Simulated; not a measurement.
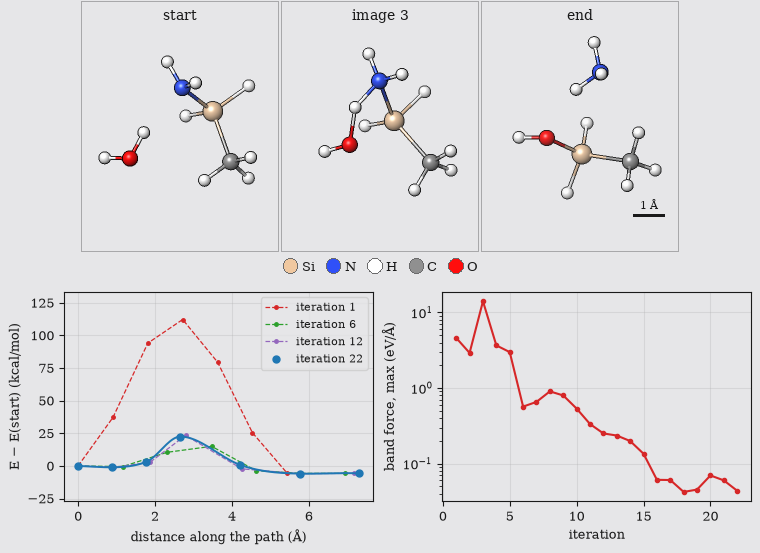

A nudged-elastic-band calculation for CH9NOSi. Images are numbered from 0 (start) to 6 (end). The plot follows the band through its iterations. Style: ball-and-stick. Shown at a tilt.

Theory: RKS PBE0-D4/def2-SVP. Run with 5 movable images; climbing image.

> How did the profile develop, and is the result final?

The run is converged, with reservations. The band converged in 22 iterations. The largest component of the band force went from 4.6 to 0.044 eV/Å. The climbing image converged on the top of the path. Its curvatures weren't checked. The largest force component is 0.27 eV/Å at the start and 0.41 eV/Å at the end; an end with forces this large is no minimum, and the barrier measured from it can be far off. The first iteration put the highest image at 112.2 kcal/mol. Relative to the start the highest point is image 3 at +22.5 kcal/mol and the end lies at −5.7 kcal/mol, but the profile dips to −1.0 kcal/mol at image 1 on the way, so an end point isn't at the bottom of its valley along this path.

Cost: the run behind this (13 atoms in its input) took 2.8 min of wall time on 4 threads of Arm Neoverse V1. Launch command: `dft run in.yaml --threads 4 --pin off --events-out ev --progress --plain --max-ram 9574MiB`. The host was shared, and the program was a development build.
